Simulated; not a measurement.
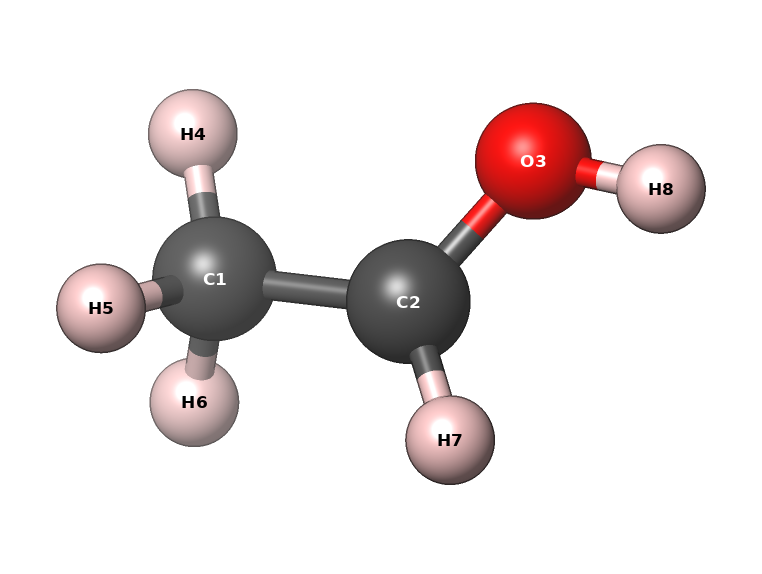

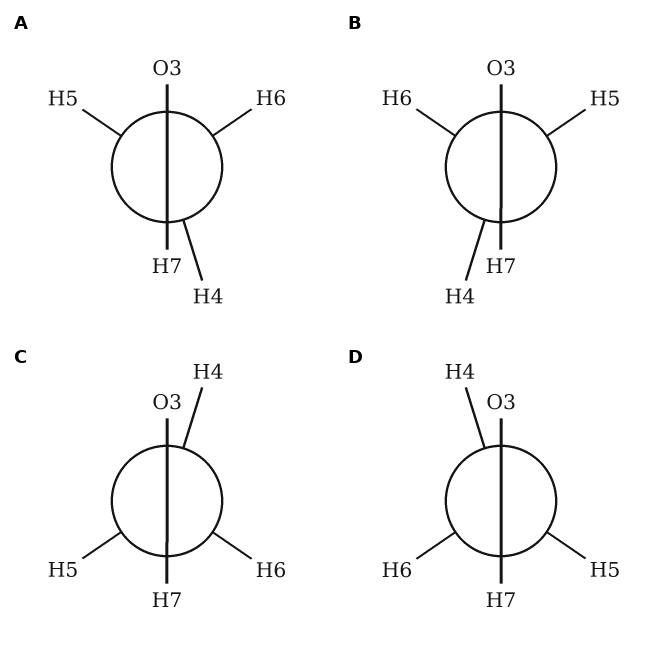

Depth is shown by fading: the farther an atom, the more it takes the colour of the background. Bonds that would overlap in a projection are set slightly apart. State: charge +1, singlet. The computed structure is the end point of a PBE0-D4/def2-TZVP optimisation. No frequency run is at hand to confirm it as a minimum.

Which Newman projection shows the view along C2–C1, with C2 in front?

C. The torsion angle O3–C2–C1–H4 is 0°, synperiplanar (eclipsed).

Cost: a run of the PBE0-D4/def2-TZVP calculation behind this (8 atoms in its input) took 15 s (wall time) on 2 threads of Arm Neoverse N1. The host was shared with other jobs. The program was a development build.
